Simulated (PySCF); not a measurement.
# Excited-state calculation of C4H10N (charge +1)

- system: C4H10N, charge +1, SMILES CC=[N+](C)C
- method: TDDFT PBE0/def2-SVPD, vertical, gas phase, core orbitals frozen in the response (PySCF 2.14.0)

The geometry comes from this level: GFN2-xTB, MD frame at 625 fs, 300 K. It belongs to a series of runs on one base structure; here: MD frame at 625 fs, 300 K.

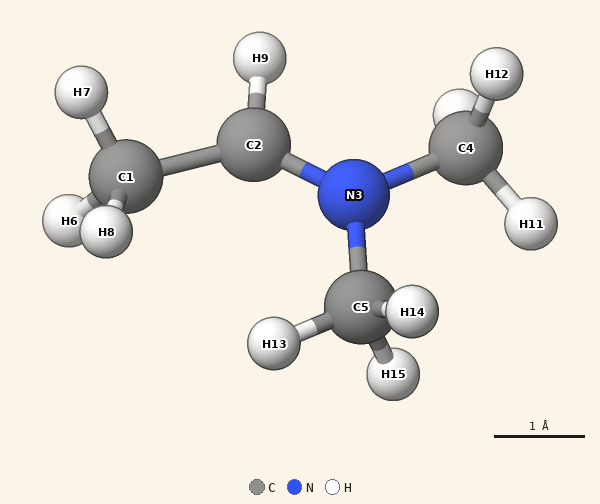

Figure 1. The structure (ball-and-stick view, seen at a tilt; atoms are numbered from 1 in the order of the input). Bond lengths as drawn: C–C 1.50 Å, C–H 1.09 to 1.14 Å and C–N 1.30 to 1.47 Å.

### Results in brief

- outcome: converged
- total energy: −212.519591 hartree
- HOMO: −14.12 eV
- LUMO: −6.98 eV
- mean polarisability: 56.19 a.u.
- lowest excitation: 6.47 eV
- hardware: 1 CPU thread, shared host
- wall time: 14 s
- peak memory: 0.75 GiB

### Input
```
{"job": {"kind": "uv", "xc": "PBE0", "basis": "def2-SVPD", "nstates": 5, "ntriplets": 0}, "charge": 1, "multiplicity": 1}
C      1.296700    -0.149600     0.194900
C      0.194200     0.844300     0.402900
N     -1.009500     0.906500    -0.083900
C     -1.908700     1.955300     0.425600
C     -1.611900    -0.127400    -0.827300
H      1.530000    -0.911800     0.981100
H      2.207500     0.436900     0.074400
H      1.293800    -0.768300    -0.743900
H      0.539700     1.703700     0.997800
H     -1.784000     2.210400     1.472800
H     -2.932500     1.574400     0.151700
H     -1.737300     2.864600    -0.209200
H     -0.917300    -0.945500    -1.153100
H     -2.025100     0.132500    -1.838300
H     -2.367400    -0.632900    -0.143700
```

The first line tells a small driver script what to run in PySCF; the rest is the geometry in Å.

Launched with:
```bash
OMP_NUM_THREADS=1 python <driver script> task.json out
```

### What the program printed
```
coarse grid: 11608 points
cycle   1  E = -212.4627985103  dE =  5.654e-01  |g| = 3.386e-01  |ddm| = 4.941e+00
cycle   2  E = -212.4468780098  dE =  1.592e-02  |g| = 4.448e-01  |ddm| = 1.067e+00
cycle   3  E = -212.4912927227  dE = -4.441e-02  |g| = 6.976e-02  |ddm| = 4.979e-01
cycle   4  E = -212.4919448710  dE = -6.521e-04  |g| = 4.373e-02  |ddm| = 1.122e-01
cycle   5  E = -212.4923915334  dE = -4.467e-04  |g| = 3.508e-03  |ddm| = 5.348e-02
cycle   6  E = -212.4923942709  dE = -2.737e-06  |g| = 1.006e-03  |ddm| = 8.012e-03
final grid: 109544 points
cycle   7  E = -212.5195833342  dE = -3.279e-05  |g| = 5.395e-03  |ddm| = 7.226e-02
cycle   8  E = -212.5195826634  dE =  6.708e-07  |g| = 5.706e-03  |ddm| = 1.405e-02
cycle   9  E = -212.5195909335  dE = -8.270e-06  |g| = 9.821e-04  |ddm| = 6.797e-03
cycle  10  E = -212.5195911343  dE = -2.008e-07  |g| = 2.805e-04  |ddm| = 1.223e-03
cycle  11  E = -212.5195911512  dE = -1.690e-08  |g| = 2.840e-05  |ddm| = 3.465e-04
cycle  12  E = -212.5195911514  dE = -1.752e-10  |g| = 1.150e-05  |ddm| = 8.519e-05
```

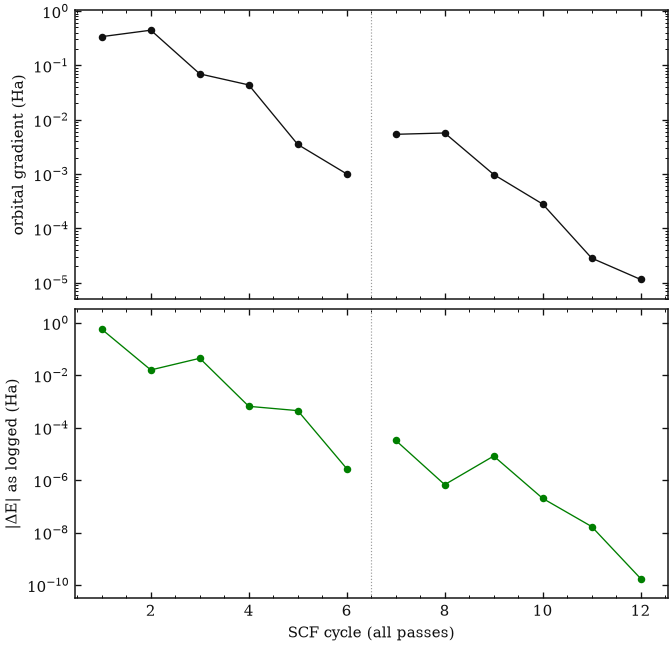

Figure 2. Convergence of the self-consistent field: orbital gradient and size of the energy change against the SCF cycle. The dotted line marks the change from a coarse to the final integration grid. The first 6 cycles use a coarse grid, the final grid takes over at cycle 7, and the field converges after 12 cycles in all.

```
converged SCF energy = -212.5195911514

Static polarisability (au): isotropic 56.189, principal 42.250 54.562 71.754

Singlet excitations
state   eV       nm        f      main configurations
  1   6.4703    191.6   0.24375   H->L 0.84, H-1->L 0.11
  2   6.9295    178.9   0.08187   H-1->L 0.61, H-2->L 0.26, H->L 0.11
  3   7.1117    174.3   0.00780   H-2->L 0.68, H-1->L 0.28
  4   7.6165    162.8   0.02905   H-3->L 0.66, H-4->L 0.26
  5   8.0920    153.2   0.03256   H-4->L 0.58, H-3->L 0.32, H-6->L 0.08
```

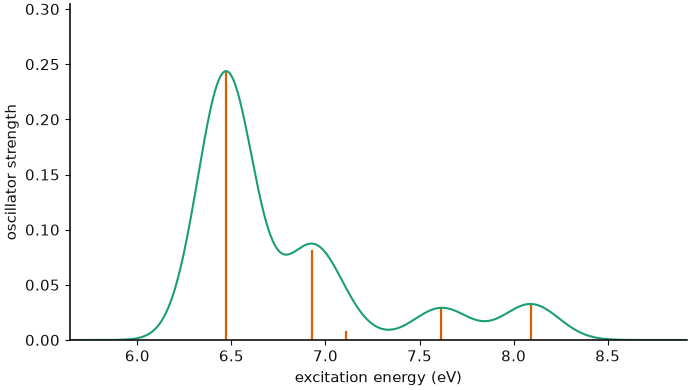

Figure 3. Computed excitations as sticks (degenerate states added up, dark ones marked on the axis), with a Gaussian envelope of 0.35 eV full width at half maximum, scaled to the tallest. Of the 5 states the lowest lies at 6.47 eV (f = 0.244); the strongest line is at 6.47 eV, or 192 nm (f = 0.244).

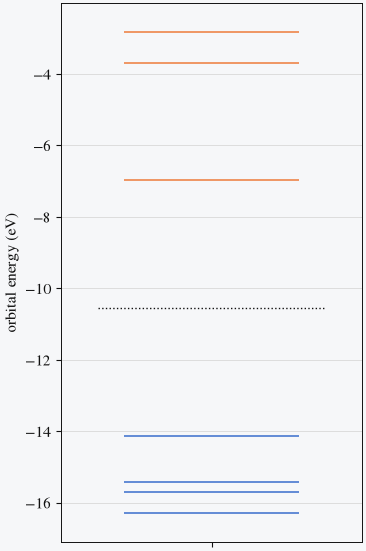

Figure 4. Orbital energies near the frontier; the dotted line parts filled from empty levels, and levels within 0.02 eV of each other stand side by side. Highest filled −14.12 eV, lowest empty −6.98 eV, 7.14 eV apart.

Hardware: one thread of Arm Neoverse V2. The machine was shared with other jobs.
